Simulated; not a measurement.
Geometry optimisation.

Program: an electronic-structure code.

```
crystal:
  lattice:
    - [2.0463014777, 1.1814327089, 7.4288552281]
    - [-2.0463014777, 1.1814327089, 7.4288552281]
    - [0.0, -2.362865418, 7.4288552281]
  atoms:
    - { symbol: Rb, position: [0.5, 0.5, 0.5] }
    - { symbol: Er, position: [0.0, 0.0, 0.0], spin: 3.0 }
    - { symbol: S, position: [0.2667, 0.2667, 0.2667] }
    - { symbol: S, position: [0.7333, 0.7333, 0.7333] }
basis:
  ecutwfc: 420
  ecutrho_ratio: 4
kpoints:
  mp_grid: { grid: [10, 10, 10] }
hamiltonian:
  xc: pbesol
scf:
  occupations: { method: gaussian, width: 0.05 }
output:
  forces: true
  stress: true
  eigenvalues: true
  populations: true
magnetization:
  spin_polarized: true
relax:
  f_tol: 0.01
  max_steps: 60
  cell: { stress_tol: 0.04 }
```

Run as:
```bash
dft run input.yaml --threads 4 --pin off --max-ram 4096MiB --backend cpu --events-out ev --progress --plain --runs-dir out
```

Question: How does the optimisation go?

Answer: The optimisation met its thresholds at geometry 5, counting the start as the first. The energy fell by about 20 meV/atom from the first step to the last. Step 2 went uphill and was rejected by the line search. The largest force component goes from about 0.66 eV/Å at the start to 2.8 × 10⁻⁴ eV/Å at the end. The volume shrinks from 26.9 to 26.2 Å³ per atom (−3 %), overshooting to 25.7 at step 2, as the pressure goes from −2.2 GPa to about 0 GPa.

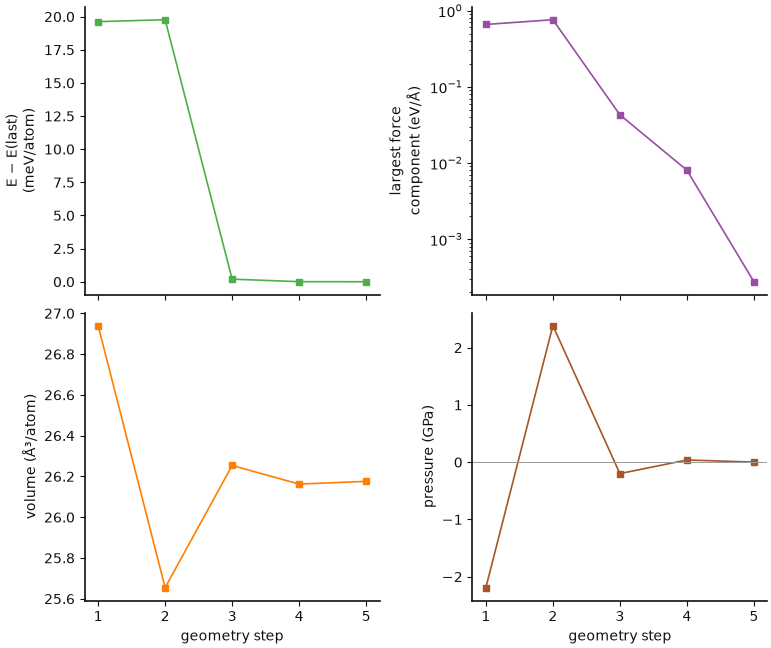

History of the run, step by step. Atoms and cell relax. A closing SCF on a freshly chosen basis isn't drawn.

The electronic state followed here needn't be the lowest one.

Cost: the PBEsol cell relaxation behind this (4 atoms in its input) took 1.7 min of wall time on 4 threads (processor not recorded). The program was a development build.
